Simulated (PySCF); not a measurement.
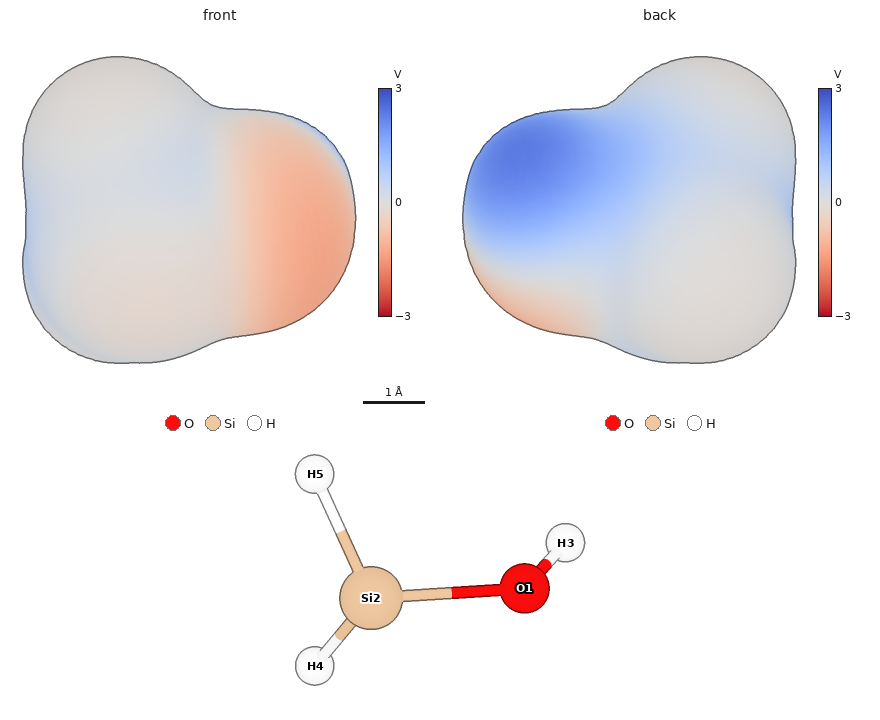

Figure. H3OSi (SMILES O[SiH2]) (doublet). The electrostatic potential painted on the density surface at 0.001 e/bohr³, seen from the front and from behind; the colour scale runs from red (negative) to blue (positive). The bare structure is drawn below in the same view.

Geometry: GFN2-xTB.

The calculation used UKS B3LYP, pcH-1 on H O Si, non-relativistic, mean-field spin-orbit, GIAO in PySCF.

| atom | x (Å) | y (Å) | z (Å) |
| --- | --- | --- | --- |
| O | 1.0700 | -0.2194 | 0.3741 |
| Si | -0.5364 | 0.0252 | 0.3965 |
| H | 1.5921 | -0.1833 | -0.4287 |
| H | -1.2428 | -1.0037 | -0.3544 |
| H | -0.8744 | 1.3841 | -0.0046 |

### Which sites attract a positive test charge, and which a negative one?

A positive charge is drawn to the negative regions and a negative charge to the positive ones. The most negative region (about −1.3 V) lies over O1, the most positive (about +2.3 V) over H3. O1 is a likely acceptor of a hydrogen bond.

Cost: the PySCF run behind this (5 atoms in its input) took 7.8 s on one thread of Arm Neoverse V1, with a peak memory of 0.28 GiB. The host was shared with other jobs.
